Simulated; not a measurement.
## CdF2 monolayer (1T): phonons and vibrational spectra

Aim: the vibrations of CdF2 monolayer (1T), their spectra, and whether the structure is stable.

Program: an electronic-structure code. Level of theory: DFT PBE, scalar-relativistic, plane waves, PAW. Results are calculated unless marked as measured.

**1. Set-up**

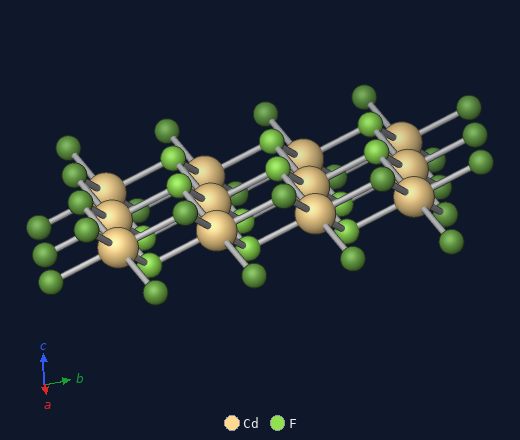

The cell as given, slightly off an axis (cadmium orange, fluorine green). 2×3×1 cells are drawn. Some periodic images of atoms are drawn too.

The cell holds 3 atoms: 1 Cd and 2 F. Cell: a = 3.350 Å, b = 3.350 Å, c = 20.000 Å, α = 90.0°, β = 90.0°, γ = 120.0°. Vacuum lies along c.

**2. Rough relaxation**

The start is far from rest, so a relaxation with loose tolerances brings it close first.

The program solves this slab on a cell height of its own, 27.6 Å, in place of the one typed.

Input file input.yaml:

```yaml
crystal:
  lattice:
    - [3.35, 0.0, 0.0]
    - [-1.675, 2.90119, 0.0]
    - [0.0, 0.0, 20.0]
  atoms:
    - { symbol: Cd, position: [0.0, 0.0, 0.5] }
    - { symbol: F, position: [0.333333, 0.666667, 0.5475] }
    - { symbol: F, position: [0.666667, 0.333333, 0.4525] }
  periodic: [true, true, false]
kpoints:
  mp_grid: { grid: [9, 9, 1] }
hamiltonian:
  xc: pbe
scf:
  occupations: { method: gaussian, width: 0.1 }
output:
  forces: true
  stress: true
  eigenvalues: true
relax:
  adjacent_minimum: "off"
  f_tol: 0.05
  max_steps: 80
  cell: { stress_2d_tol: 0.02 }
```

Launch:

```bash
dft run input.yaml --threads 4 --pin off --max-ram 14336MiB --backend cpu --events-out ev --progress --plain --runs-dir out
```

Numbers of over 12 decimals in the logs are rounded to 6 here.

What it wrote:

```text
[...]
F+E_penalty+E_count = -9871.95643347 eV   max|allowed force component| = 3.561e-4 eV/Å   (the final SCF, on the basis selected at the relaxed cell)
  cell:  # Å, volume = 301.7610 Å³
    - [3.553135, 0, 0]
    - [-1.776567, 3.077105, 0]
    - [0, 0, 27.6]
  atoms:
    - { symbol: Cd, position: [0, 0, 0.362319] }
    - { symbol: F, position: [0.333333, 0.666667, 0.398343] }
    - { symbol: F, position: [0.666667, 0.333333, 0.326295] }
[key lines of the parts left out:]
SCF converged after 7 iterations
Free energy (F): -9871.956433 eV
Fermi energy:    -6.855534 eV
P = ½ c Tr σ = 0.0025 N/m
```

The job ended after 17 s (4 threads of Arm Neoverse V1, shared host; peak memory 0.57 GiB; 62 s of CPU time).

Relaxation path:

| step | energy less that of the first step (eV) | largest force component (eV/Å) | volume (Å³) |
| --- | --- | --- | --- |
| 1 | 0.0000 | 1.3874 | 268.24 |
| 2 | -0.3212 | 0.2580 | 284.79 |
| 3 | -0.3437 | 0.0433 | 292.90 |
| 4 | -0.3435 | 0.0015 | 296.14 |
| 5 | -0.3438 | 0.0006 | 295.70 |
| 6* | -0.3753 | 0.0029 | 295.70 |
| 7 | -0.3765 | 0.0023 | 300.23 |
| 8 | -0.3760 | 0.0003 | 301.47 |
| 9* | -0.3796 | 0.0001 | 301.47 |
| 10 | -0.3794 | 0.0003 | 301.76 |
| 11* | -0.3796 | 0.0004 | 301.76 |

Relaxation steps marked * repeat the geometry before them on a plane-wave basis chosen anew for their cell, so energy and pressure can jump there.

Forces are held to the 12 operations that the run works with; a distortion that breaks them can't arise in this run.

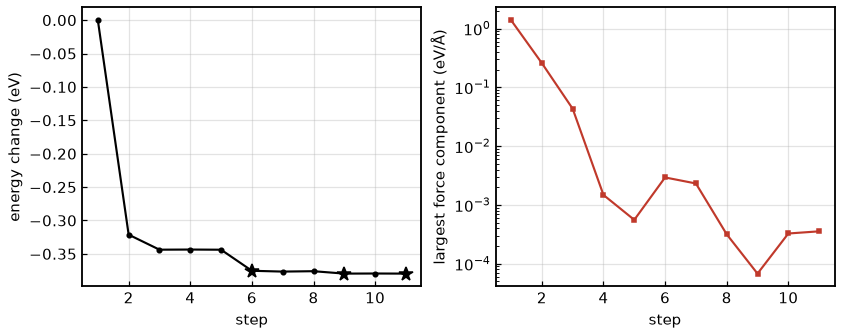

Energy and largest force along the relaxation. Stars mark steps on a basis chosen anew.

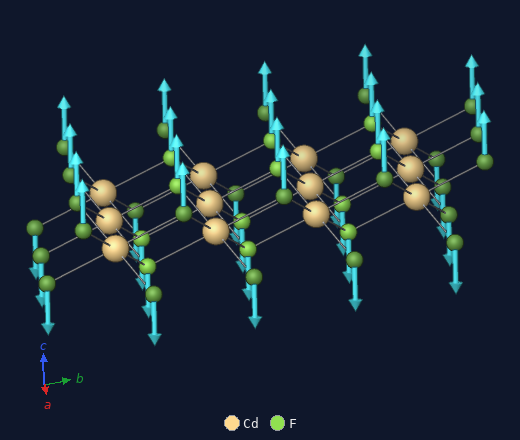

Displacements in the relaxation, exaggerated, measured against the changing cell; the longest in the cell stands for 0.04 Å. 2×3×1 cells are drawn. Some periodic images of atoms are drawn too.

| cell as run | before | after | change |
| --- | --- | --- | --- |
| a (Å) | 3.350 | 3.553 | +6.1 % |
| b (Å) | 3.350 | 3.553 | +6.1 % |

The atoms that moved most (Å, along periodic axes as changes of fractional coordinates times the final cell, across vacuum about the mean position):

| atom | dx | dy | dz | length |
| --- | --- | --- | --- | --- |
| F2 | 0.000 | 0.000 | 0.044 | 0.044 |
| F3 | 0.000 | 0.000 | -0.044 | 0.044 |

The relaxed structure:

```xyz
3
Lattice="3.5531 0.0000 0.0000 -1.7766 3.0771 0.0000 0.0000 0.0000 27.6000" Properties=species:S:1:pos:R:3
Cd    0.0000    0.0000   10.0000
F     0.0000    2.0514   10.9943
F     1.7766    1.0257    9.0057
```

This step gave:

- gap on the k-mesh: 3.871 eV
- direct gap on mesh: 3.871 eV
- area per atom: 3.644 Å²

The relaxation ends with a largest force component of 3.6e-4 eV/Å.

**3. Bringing the structure to rest**

The cell and atoms are relaxed, since residual forces and stress would shift the frequencies.

Input file input.yaml:

```yaml
crystal:
  lattice:
    - [3.5531346763, 0.0, 0.0]
    - [-1.7765673382, 3.0771048928, 0.0]
    - [0.0, 0.0, 27.6]
  atoms:
    - { symbol: Cd, position: [0.0, 0.0, 0.3623188406] }
    - { symbol: F, position: [0.3333333333, 0.6666666667, 0.3983426337] }
    - { symbol: F, position: [0.6666666667, 0.3333333333, 0.3262950474] }
  periodic: [true, true, false]
kpoints:
  mp_grid: { grid: [9, 9, 1] }
hamiltonian:
  xc: pbe
scf:
  occupations: { method: gaussian, width: 0.02 }
output:
  forces: true
  stress: true
  eigenvalues: true
  write_density: true
  write_potential: true
  elf: true
  volumetric_format: npy
relax:
  adjacent_minimum: "off"
  f_tol: 0.005
  max_steps: 80
  cell: { stress_2d_tol: 0.02 }
```

What it wrote:

```text
[...]
Crystal: 3 atoms, lattice volume = 301.761 Å³
Basis set: ecut = 420 eV, 5811 PW (Γ), exchange–correlation on 48×48×384 points (8 copies of the dense FFT grid, shifted against one another)
Bands: 21, of which v1, the nominal top of the filled ones, is band 17 counted from 1 (16 counted from 0)
Symmetry: 12 space group operations
[...]
k-points: 12 of 81
[...]
SCF iter   1: F=—  HF=-9871.956318 eV  |F-HF|=—  |Δ(HF+E_count)|=         —  Δρ=4.97e-4  dr2=3.79e-3  ethr=1.77e-3  ⟨swp⟩=10.0  Hψ=1661  notcnv=0
[...]
SCF iter   8: F=-9871.956433 eV  HF=-9871.956433 eV  |F-HF|=3.40e-10  |Δ(HF+E_count)|=  3.27e-10  Δρ=5.12e-7  dr2=5.49e-10  ethr=2.00e-11  ⟨swp⟩=8.2  Hψ=1760  notcnv=0
SCF 1 converged in 8 iterations: F = -9871.956433 eV  dr2 = 5.49e-10
[...]
relax step   1: F+E_penalty+E_count = -9871.95643347 eV  Δ(F+E_penalty+E_count) = +0.000e0 eV  max|allowed force component| = 3.541e-4 eV/Å  Δτ_max = 0.0000 Å  P = +0.002 N/m  Ω = 301.761 Å³  fix = [c, alpha, beta]  reactions: c +0.000 N/m  (8 SCF iters, dr2 threshold 1.00e-7 eV, accepted)
[...]
SCF iter   5: F=-9871.956433 eV  HF=-9871.956433 eV  |F-HF|=4.37e-11  |Δ(HF+E_count)|=  1.27e-11  Δρ=1.29e-8  dr2=3.18e-13  ethr=1.00e-12  ⟨swp⟩=9.7  Hψ=1689  notcnv=0
SCF 2 converged in 5 iterations: F = -9871.956433 eV  dr2 = 3.18e-13
relax step   2: F+E_penalty+E_count = -9871.95643347 eV  Δ(F+E_penalty+E_count) = -3.747e-10 eV  max|allowed force component| = 3.560e-4 eV/Å  Δτ_max = 0.0000 Å  P = +0.002 N/m  Ω = 301.761 Å³  fix = [c, alpha, beta]  reactions: c +0.000 N/m  stress off target by 2.46e-3 N/m on what of the cell is left free  SCF on the basis re-selected at this cell (its energy is not comparable with the rows above)  (5 SCF iters)
[...]
WARN: The output density's exchange-correlation potential varies sharply where the density is thin. Do not read a vacuum level from v_tot or v_xc, or from such a field of the output density. On a cell that repeats whose density bears no net charge and no dipole along the vacuum's axis use v_es (v_loc + v_h of the components); under efield.dipole_correction with no amplitude use v_es + v_field, which holds any externa [...]
SCF converged after 5 iterations
Free energy (F): -9871.956433 eV
[...]
Internal energy: -9871.956433 eV  (E = F + TS)
E sigma→0 (E₀):  -9871.956433 eV
Fermi energy:    -6.856397 eV
[...]
--- Forces (eV/Å), atoms counted from 1 ---
  atom   1  Cd     0.00000000     0.00000000     0.00000000
  atom   2  F      0.00000000     0.00000000     0.00035597
  atom   3  F     -0.00000000    -0.00000000    -0.00035597
  max |Σ_I F_I| component: 5.78e-18 eV/Å
--- 2D stress c σ (N/m, compression-positive) ---
        0.002460      -0.000000       0.000000
       -0.000000       0.002460       0.000000
        0.000000       0.000000       0.000000
  P = ½ c Tr σ = 0.0025 N/m
--- Band table (eV; the first three rows and the last of 12) ---
  k-point 0: bands = [... 13 lower, -9.9415, -9.5932, -8.7919, -8.7919, -4.9210, -1.5250 (-1.5250°), -0.0939, 0.2048]
  k-point 1: bands = [... 13 lower, -9.9126, -9.5429, -8.9512, -8.8175, -4.5820, -1.2893 (-1.2893°), 0.0891, 0.4081]
  k-point 2: bands = [... 13 lower, -10.0783, -9.4664, -9.2443, -8.8478, -3.7123, -0.6554 (-0.6554°), 0.6279, 1.0084]
  k-point 11: bands = [... 13 lower, -10.5234, -10.2454, -9.0479, -9.0479, -0.9957, 2.0903, 2.3044, 2.3044]
  ° read free of the cell's end (the report's vacuum.weakly_bound_levels)
--- Relaxed structure (1 steps of the walk, 1 accepted, 1 SCFs on fresh bases) ---
[...]
cell:  # Å, volume = 301.7610 Å³
    - [3.553135, 2.8867412427611485e-11, 0.0]
    - [-1.776567, 3.077105, 0.0]
    - [0.0, 0.0, 27.6]
  atoms:
    - { symbol: Cd, position: [0.0, 0.0, 0.362319] }
    - { symbol: F, position: [0.333333, 0.666667, 0.398343] }
    - { symbol: F, position: [0.666667, 0.333333, 0.326295] }
```

Run time: 3.6 s. Hardware: 4 threads; peak memory 0.57 GiB.

Little changed from the start: no atom moved by 0.005 Å and no cell edge by 0.1 %.

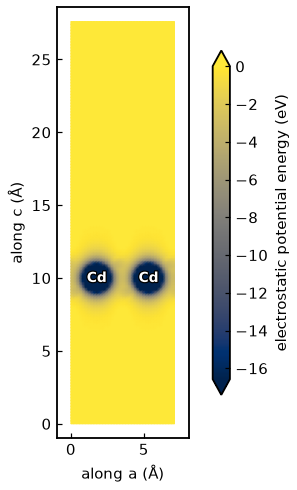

Electrostatic potential energy in the ac plane at fractional y = 0.000, with atoms of Cd within 0.2 Å of it. With pseudopotentials it is smooth inside the atoms' cores, unlike the true potential. The map starts off the cell's origin, so that atoms lie inside it.

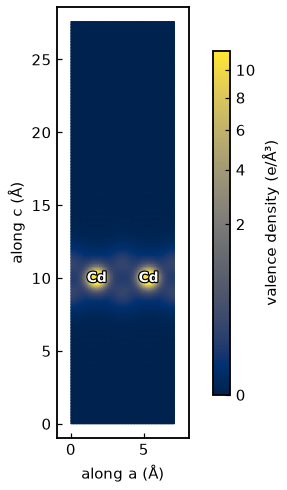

Valence density in the ac plane at fractional y = 0.000, with atoms of Cd within 0.2 Å of it. It is the smooth field of the valence electrons, not physical close to the nuclei. The map starts off the cell's origin, so that atoms lie inside it. The colour scale is stretched toward low values.

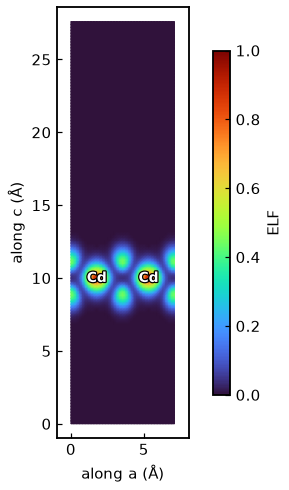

ELF in the ac plane at fractional y = 0.000, with atoms of Cd within 0.2 Å of it. It is the smooth field of the valence electrons, not physical close to the nuclei. The map starts off the cell's origin, so that atoms lie inside it.

**4. Tight relaxation**

Phonons need a cell at rest on their own settings, so the relaxation is repeated with tight tolerances on forces and stress on the k mesh and occupations of the first response run.

input.yaml, the sections that differ from step 3:

```yaml
kpoints:
  mp_grid: { grid: [12, 12, 1] }
scf:
  occupations: { method: fixed }
output:
  forces: true
  stress: true
  eigenvalues: true
relax:
  adjacent_minimum: "off"
  f_tol: 0.001
  max_steps: 60
  cell: { stress_2d_tol: 0.002 }
# crystal, hamiltonian: as in step 3
```

What it wrote:

```text
[...]
Crystal: 3 atoms, lattice volume = 301.761 Å³
Basis set: ecut = 420 eV, 5811 PW (Γ), exchange–correlation on 48×48×384 points (8 copies of the dense FFT grid, shifted against one another)
Bands: 21, of which v1, the nominal top of the filled ones, is band 17 counted from 1 (16 counted from 0)
Symmetry: 12 space group operations
[...]
k-points: 19 of 144
[...]
° read free of the cell's end (the report's vacuum.weakly_bound_levels)
--- Relaxed structure (2 steps of the walk, 2 accepted, 1 SCFs on fresh bases) ---
[...]
cell:  # Å, volume = 301.7652 Å³
    - [3.553160, 2.886761637108249e-11, 0]
    - [-1.776580, 3.077127, 0]
    - [0, 0, 27.6]
  atoms:
    - { symbol: Cd, position: [0, 0, 0.362319] }
    - { symbol: F, position: [0.333333, 0.666667, 0.398344] }
    - { symbol: F, position: [0.666667, 0.333333, 0.326293] }
[key lines of the parts left out:]
SCF converged after 8 iterations
Free energy (F): -9871.956282 eV
Fermi energy:    -8.792105 eV
P = ½ c Tr σ = 0.0005 N/m
```

Run time: 6.8 s. Hardware: 4 threads; peak memory 0.6 GiB; 26 s of CPU time.

Little changed from the start: no atom moved by 0.005 Å and no cell edge by 0.1 %.

Numbers from this step:

| Item | Value |
| --- | --- |
| area per atom | 3.645 Å² |

The largest force component left is 0.014 meV/Å, within the tolerances set.

(Part 1 of 3 ends here.)

[Logs are printed without paths, hosts, clocks, repeated set-up lines and the standing remarks that a program may print on its own settings, such as how far it seeks lower states.]

[Hosts, paths, dates, database ids (printed as entryN), source tags and the programs' standing remarks are cut or masked in the printed files.]
